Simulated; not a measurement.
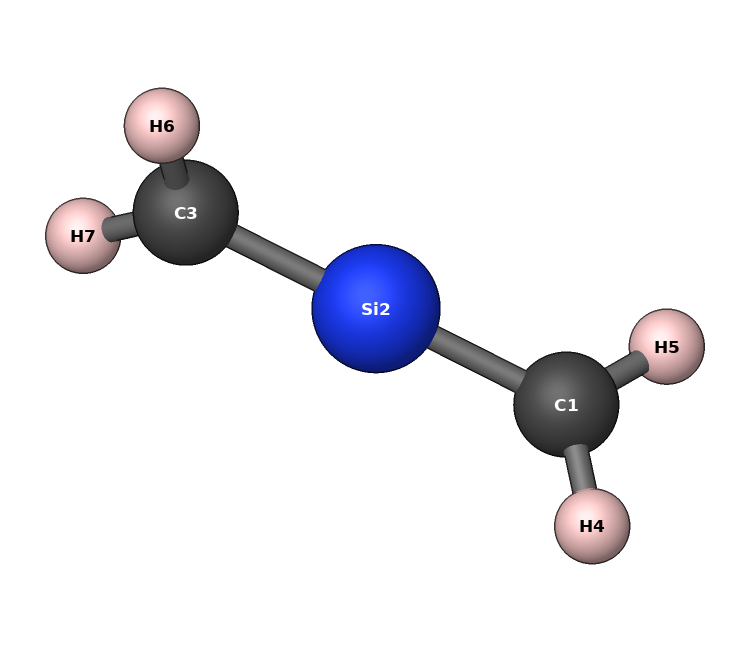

The questions are on Mulliken charges. The geometry was computed by an optimisation with PBE0-D4/def2-TZVP. No frequency run is at hand to confirm it as a minimum. Method: RKS PBE0-D4/def2-TZVP.

List the Mulliken charges.

```json
{"atom": "C1", "value (e)": "−0.45"}
{"atom": "Si2", "value (e)": "0.23"}
{"atom": "C3", "value (e)": "−0.45"}
{"atom": "H4", "value (e)": "0.17"}
{"atom": "H5", "value (e)": "0.17"}
{"atom": "H6", "value (e)": "0.17"}
{"atom": "H7", "value (e)": "0.17"}
```

Mulliken values depend strongly on the basis set and can even reverse the polarity of a bond.

Time and hardware: the PBE0-D4/def2-TZVP run behind this (7 atoms in its input) took 13 s of wall time on 2 threads of Arm Neoverse V1. The host was shared, and the program was a development build.
